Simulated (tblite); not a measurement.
# C7H7BrO: geometry relaxation

System: C7H7BrO.
Method: GFN2-xTB geometry optimisation, gas phase (tblite 0.8.0).

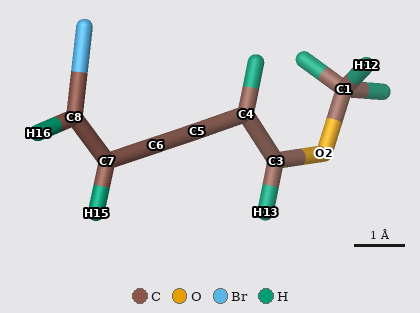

Fig. 1: The structure as given in the input (stick view, seen at a tilt; atoms are numbered from 1 in the order of the input). Bond lengths as drawn: Br–C 1.85 Å, C–C 1.20 to 1.43 Å, C–H 1.07 to 1.11 Å and C–O 1.38 to 1.41 Å.

### Input file
```
{"job": {"xc": "GFN2-xTB", "basis": "xTB", "kind": "relax"}, "charge": 0, "multiplicity": 1}
C     -3.587200     0.261100     0.282400
O     -2.945900    -0.993000     0.198100
C     -1.567100    -0.990300     0.111700
C     -0.737900     0.065300     0.061400
C      0.665700    -0.136900    -0.029400
C      1.849800    -0.285900    -0.129600
C      3.260400    -0.465000    -0.237300
C      4.149300     0.539800    -0.271900
Br     3.781500     2.350100    -0.208600
H     -4.676100     0.080100     0.362300
H     -3.286300     0.812400     1.175200
H     -3.418500     0.850300    -0.619800
H     -1.230400    -2.011800     0.070400
H     -1.085900     1.080100     0.115400
H      3.618200    -1.482200    -0.280300
H      5.202600     0.334800    -0.346000
```

The first line tells a small driver script what to run in tblite; the rest is the geometry in Å.

Hardware: 1 CPU thread, shared host.

Launched with:
```bash
OMP_NUM_THREADS=1 python <driver script> task.json out
```

### The program's output
```
step      E/eV     max force
  0    -723.51319    2.157
  1    -723.48573    4.403
  2    -723.58544    0.333
  3    -723.59216    0.240
  4    -723.59739    0.203
  5    -723.60201    0.165
  6    -723.60426    0.140
  7    -723.60698    0.086
  8    -723.60802    0.094
  9    -723.60869    0.075
 10    -723.60929    0.081
 11    -723.60980    0.052
 12    -723.61011    0.038
 13    -723.61011    0.038
 14    -723.61024    0.034
 15    -723.61060    0.060
 16    -723.61069    0.130
 17    -723.61089    0.058
 18    -723.61112    0.054
 19    -723.61136    0.078
 20    -723.61171    0.075
 21    -723.61201    0.049
 22    -723.61221    0.045
 23    -723.61238    0.047
 24    -723.61262    0.052
 25    -723.61290    0.049
 26    -723.61308    0.031
 27    -723.61315    0.028
 28    -723.61319    0.022
 29    -723.61323    0.016
 30    -723.61328    0.018
 31    -723.61333    0.018
 32    -723.61337    0.020
 33    -723.61343    0.023
 34    -723.61351    0.030
 35    -723.61362    0.029
 36    -723.61373    0.024
 37    -723.61384    0.028
 38    -723.61395    0.032
 39    -723.61406    0.027
 40    -723.61414    0.024
 41    -723.61422    0.023
 42    -723.61429    0.021
 43    -723.61434    0.017
 44    -723.61438    0.018
 45    -723.61441    0.017
 46    -723.61445    0.018
 47    -723.61450    0.025
 48    -723.61455    0.023
 49    -723.61459    0.014
 50    -723.61462    0.012
 51    -723.61466    0.016
 52    -723.61471    0.020
 53    -723.61477    0.019
 54    -723.61482    0.021
 55    -723.61487    0.019
 56    -723.61492    0.018
 57    -723.61498    0.020
 58    -723.61504    0.025
 59    -723.61510    0.019
 60    -723.61513    0.013
 61    -723.61514    0.011
 62    -723.61516    0.008
 63    -723.61517    0.009
 64    -723.61518    0.011
 65    -723.61519    0.011
 66    -723.61520    0.010
 67    -723.61522    0.010
 68    -723.61523    0.010
 69    -723.61524    0.005
 70    -723.61525    0.003
```

### Trajectory as extended XYZ (Å, eV, eV/Å), 7 of the 12 frames kept, from step=0 to step=70
```
16
Properties=species:S:1:pos:R:3:forces:R:3 step=0 energy=-723.51319
C    -3.5872    0.2611    0.2824   -0.6230  -0.1830   0.0220
O    -2.9459   -0.9930    0.1981    1.0090   0.2840   0.0200
C    -1.5671   -0.9903    0.1117   -1.0960   0.2830   0.0110
C    -0.7379    0.0653    0.0614    0.4340  -0.6770   0.0720
C     0.6657   -0.1369   -0.0294   -1.8820   0.3210   0.0910
C     1.8498   -0.2859   -0.1296    2.1310  -0.2800  -0.1770
C     3.2604   -0.4650   -0.2373   -0.8170   0.6750   0.1270
C     4.1493    0.5398   -0.2719    0.0040  -1.0710  -0.0330
Br    3.7815    2.3501   -0.2086   -0.3270   0.6230   0.0380
H    -4.6761    0.0801    0.3623    0.5120  -0.1560  -0.0580
H    -3.2863    0.8124    1.1752    0.1760   0.0650  -0.0230
H    -3.4185    0.8503   -0.6198    0.1370   0.1250  -0.0120
H    -1.2304   -2.0118    0.0704    0.1740  -0.0690  -0.0170
H    -1.0859    1.0801    0.1154    0.0090   0.1640  -0.0280
H     3.6182   -1.4822   -0.2803   -0.0020  -0.0510  -0.0120
H     5.2026    0.3348   -0.3460    0.1620  -0.0510  -0.0210
16
Properties=species:S:1:pos:R:3:forces:R:3 step=12 energy=-723.61011
C    -3.5789    0.2672    0.2817   -0.0030   0.0030  -0.0020
O    -2.9204   -0.9769    0.2051    0.0070  -0.0070   0.0110
C    -1.5788   -0.9900    0.1109   -0.0160   0.0040  -0.0180
C    -0.7321    0.0489    0.0672   -0.0040  -0.0060   0.0130
C     0.6510   -0.1444   -0.0358   -0.0090   0.0370  -0.0020
C     1.8522   -0.2659   -0.1268   -0.0090  -0.0190  -0.0020
C     3.2333   -0.4523   -0.2302    0.0140   0.0120   0.0080
C     4.1499    0.5168   -0.2721   -0.0070   0.0030  -0.0040
Br    3.7293    2.3588   -0.2038   -0.0310  -0.0180   0.0040
H    -4.6398    0.0350    0.3556   -0.0050   0.0190   0.0040
H    -3.2669    0.8323    1.1650    0.0210  -0.0120   0.0170
H    -3.4008    0.8714   -0.6125    0.0240  -0.0090  -0.0240
H    -1.2211   -2.0110    0.0652    0.0210   0.0260   0.0010
H    -1.0682    1.0759    0.1115    0.0000  -0.0230  -0.0030
H     3.5776   -1.4786   -0.2773   -0.0110  -0.0300   0.0010
H     5.2062    0.3217   -0.3498    0.0070   0.0190  -0.0030
16
Properties=species:S:1:pos:R:3:forces:R:3 step=25 energy=-723.61290
C    -3.5629    0.2667    0.2811   -0.0060   0.0250   0.0010
O    -2.9132   -0.9826    0.2089   -0.0370   0.0220   0.0010
C    -1.5728   -0.9880    0.1091   -0.0010   0.0040  -0.0060
C    -0.7350    0.0577    0.0670    0.0000  -0.0160   0.0060
C     0.6480   -0.1287   -0.0370    0.0490  -0.0050  -0.0040
C     1.8464   -0.2772   -0.1251    0.0000  -0.0270  -0.0030
C     3.2284   -0.4652   -0.2285   -0.0230  -0.0310   0.0050
C     4.1347    0.5131   -0.2718    0.0190  -0.0060  -0.0030
Br    3.6775    2.3448   -0.1981   -0.0160   0.0250   0.0010
H    -4.6278    0.0524    0.3550    0.0190  -0.0110  -0.0010
H    -3.2424    0.8290    1.1642   -0.0020  -0.0050  -0.0100
H    -3.3732    0.8639   -0.6167    0.0000  -0.0060   0.0090
H    -1.2046   -2.0035    0.0601    0.0210  -0.0250   0.0020
H    -1.0786    1.0805    0.1129    0.0040   0.0210   0.0000
H     3.5730   -1.4929   -0.2747   -0.0120   0.0340  -0.0010
H     5.1949    0.3390   -0.3525   -0.0160   0.0010   0.0030
16
Properties=species:S:1:pos:R:3:forces:R:3 step=38 energy=-723.61395
C    -3.5569    0.2760    0.2794    0.0010  -0.0010   0.0040
O    -2.9131   -0.9760    0.2056    0.0130  -0.0040  -0.0040
C    -1.5719   -0.9877    0.1088    0.0000  -0.0070   0.0050
C    -0.7286    0.0536    0.0690   -0.0020   0.0030   0.0000
C     0.6534   -0.1414   -0.0348   -0.0230  -0.0040  -0.0010
C     1.8481   -0.3108   -0.1267   -0.0010   0.0010   0.0000
C     3.2310   -0.4798   -0.2302    0.0160   0.0270   0.0040
C     4.1171    0.5175   -0.2707    0.0060   0.0060  -0.0010
Br    3.6277    2.3422   -0.1966   -0.0240  -0.0070   0.0030
H    -4.6214    0.0640    0.3551   -0.0130  -0.0060  -0.0040
H    -3.2337    0.8347    1.1626    0.0090   0.0150   0.0110
H    -3.3666    0.8732   -0.6174    0.0060   0.0050  -0.0080
H    -1.2026   -2.0041    0.0635   -0.0220  -0.0030  -0.0030
H    -1.0643    1.0800    0.1137    0.0050  -0.0070  -0.0020
H     3.5944   -1.4993   -0.2789    0.0010  -0.0030   0.0010
H     5.1798    0.3667   -0.3486    0.0270  -0.0150  -0.0050
16
Properties=species:S:1:pos:R:3:forces:R:3 step=44 energy=-723.61438
C    -3.5561    0.2815    0.2793   -0.0010   0.0090  -0.0010
O    -2.9146   -0.9716    0.2041   -0.0060   0.0050   0.0070
C    -1.5738   -0.9883    0.1100    0.0000  -0.0100  -0.0050
C    -0.7246    0.0481    0.0700   -0.0010  -0.0080  -0.0030
C     0.6566   -0.1530   -0.0343    0.0070  -0.0030  -0.0020
C     1.8514   -0.3230   -0.1275    0.0060   0.0110   0.0020
C     3.2363   -0.4827   -0.2307    0.0010  -0.0040   0.0000
C     4.1149    0.5213   -0.2705   -0.0020   0.0050   0.0000
Br    3.5986    2.3385   -0.1953    0.0050   0.0020   0.0020
H    -4.6211    0.0698    0.3544    0.0020   0.0060   0.0030
H    -3.2309    0.8401    1.1625   -0.0020   0.0010   0.0000
H    -3.3654    0.8791   -0.6175    0.0060   0.0010  -0.0020
H    -1.2125   -2.0070    0.0647    0.0030  -0.0180  -0.0030
H    -1.0545    1.0761    0.1134    0.0000   0.0000   0.0010
H     3.6083   -1.4990   -0.2809   -0.0080  -0.0050   0.0040
H     5.1798    0.3789   -0.3479   -0.0110   0.0080  -0.0030
16
Properties=species:S:1:pos:R:3:forces:R:3 step=57 energy=-723.61498
C    -3.5471    0.2956    0.2801    0.0010  -0.0030  -0.0010
O    -2.9222   -0.9663    0.2111    0.0140  -0.0020  -0.0070
C    -1.5817   -1.0015    0.1092    0.0060  -0.0040  -0.0010
C    -0.7221    0.0262    0.0672    0.0020  -0.0010  -0.0010
C     0.6585   -0.1803   -0.0383   -0.0130   0.0100   0.0060
C     1.8557   -0.3368   -0.1250   -0.0090   0.0070  -0.0010
C     3.2418   -0.4835   -0.2287   -0.0080   0.0020  -0.0020
C     4.1068    0.5323   -0.2706   -0.0090  -0.0090   0.0010
Br    3.5653    2.3412   -0.1894   -0.0040   0.0190  -0.0020
H    -4.6144    0.0966    0.3531   -0.0110   0.0090   0.0040
H    -3.2181    0.8544    1.1615    0.0050  -0.0030   0.0060
H    -3.3469    0.8872   -0.6184    0.0060   0.0000  -0.0070
H    -1.2326   -2.0248    0.0597   -0.0090  -0.0010   0.0060
H    -1.0454    1.0569    0.1133    0.0120  -0.0120   0.0000
H     3.6217   -1.4968   -0.2779    0.0140   0.0000  -0.0030
H     5.1731    0.4086   -0.3532    0.0060  -0.0130   0.0030
16
Properties=species:S:1:pos:R:3:forces:R:3 step=70 energy=-723.61525
C    -3.5408    0.3020    0.2789    0.0000   0.0000   0.0000
O    -2.9274   -0.9656    0.2081   -0.0030   0.0000  -0.0010
C    -1.5869   -1.0104    0.1097   -0.0010   0.0000   0.0010
C    -0.7229    0.0134    0.0686   -0.0010  -0.0010   0.0000
C     0.6570   -0.1930   -0.0359    0.0020   0.0020   0.0000
C     1.8549   -0.3411   -0.1261    0.0000   0.0000   0.0000
C     3.2416   -0.4806   -0.2299    0.0000  -0.0020   0.0000
C     4.1020    0.5391   -0.2701    0.0010   0.0010   0.0010
Br    3.5546    2.3470   -0.1904   -0.0010   0.0020   0.0000
H    -4.6105    0.1153    0.3531    0.0010   0.0000   0.0000
H    -3.2048    0.8557    1.1611    0.0000   0.0000  -0.0020
H    -3.3349    0.8922   -0.6196    0.0000   0.0000   0.0020
H    -1.2455   -2.0362    0.0636    0.0010   0.0000   0.0000
H    -1.0422    1.0450    0.1133    0.0000   0.0000   0.0000
H     3.6292   -1.4911   -0.2803    0.0000  -0.0010   0.0000
H     5.1689    0.4171   -0.3503    0.0000   0.0000   0.0000
```

### Results in brief

```tsv
quantity	value
outcome	converged
total energy	−723.6152 eV
wall time	0.6 s
peak memory	0.2 GiB
```

Hardware: one thread of AMD EPYC 7B13. The machine was shared with other jobs.
